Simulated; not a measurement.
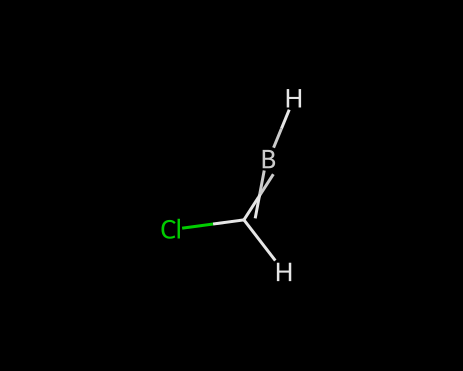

2D structure.

Write the SMILES.

Answer. B=CCl

Give the formula, hydrogens included.

Answer. CH2BCl.

An optimisation with PBE0-D4/def2-TZVP gave a structure of which point group?

Answer. Cs.

The parts below concern this one geometry. Atoms keep their numbers from picture to picture. Computed geometry: PBE0-D4/def2-TZVP optimisation. No frequency run is at hand to confirm it as a minimum.

**Shape**

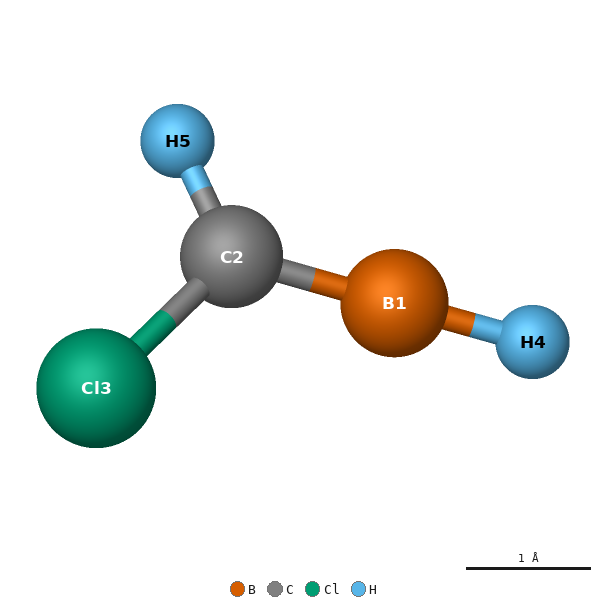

Atoms carry their numbers in the input. No frequency run is at hand to confirm it as a minimum.

What is the geometry at C2?

Answer. C2 has 3 neighbours (B1 at 1.39, Cl3 at 1.73, H5 at 1.08 Å); the arrangement is trigonal planar.

What is the geometry at B1?

Answer. B1 has 2 neighbours (C2 at 1.39, H4 at 1.17 Å); the arrangement is linear.

**Electronic properties**

No frequency run is at hand to confirm it as a minimum. Level of theory: RKS PBE0-D4/def2-TZVPP.

Give the HOMO energy (Kohn–Sham orbital) at this level.

Answer. −6.56 eV.

Estimate the LUMO energy (Kohn–Sham orbital).

Answer. −2.28 eV.

**Dipole moment**

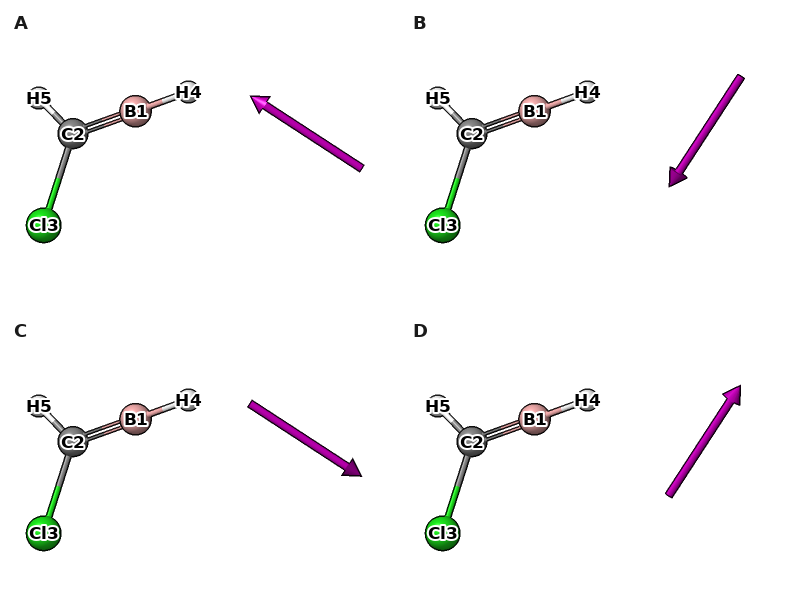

The same molecule four times, each with an arrow. No frequency run is at hand to confirm it as a minimum. Level of theory: RKS PBE0-D4/def2-TZVP.

Which arrow points along the dipole moment, from the negative to the positive end?

Answer. D. The dipole moment is 1.83 D; it points from the side of Cl3 to the side of H4 (the outermost atoms at the two ends).

**Charges**

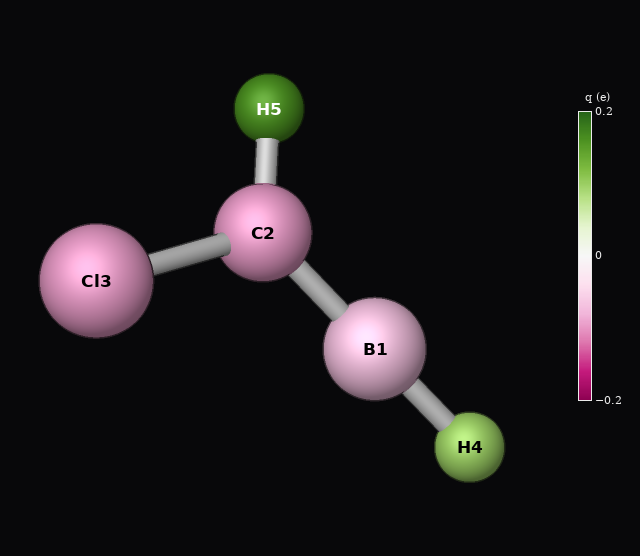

Atoms are coloured by their Mulliken charges. No frequency run is at hand to confirm it as a minimum. Properties computed with RKS PBE0-D4/def2-TZVP.

List the Mulliken charges.

```
atom  value (e)
  B1      −0.07
  C2      −0.10
 Cl3      −0.10
  H4       0.10
  H5       0.16
```

Mulliken values depend strongly on the basis set and can even reverse the polarity of a bond.

Wall time of the runs with 5 atoms in the input: PBE0-D4/def2-TZVPP, 1.2 s; PBE0-D4/def2-TZVP relaxation, 12 s. They ran on 2 threads of Arm Neoverse V2. Launch command: `dft run in.yaml --threads 2 --pin off --events-out ev --progress --plain --max-ram 4352MiB`. This isn't a like-for-like benchmark. The hosts were shared, so the times are rough. The program was a development build.
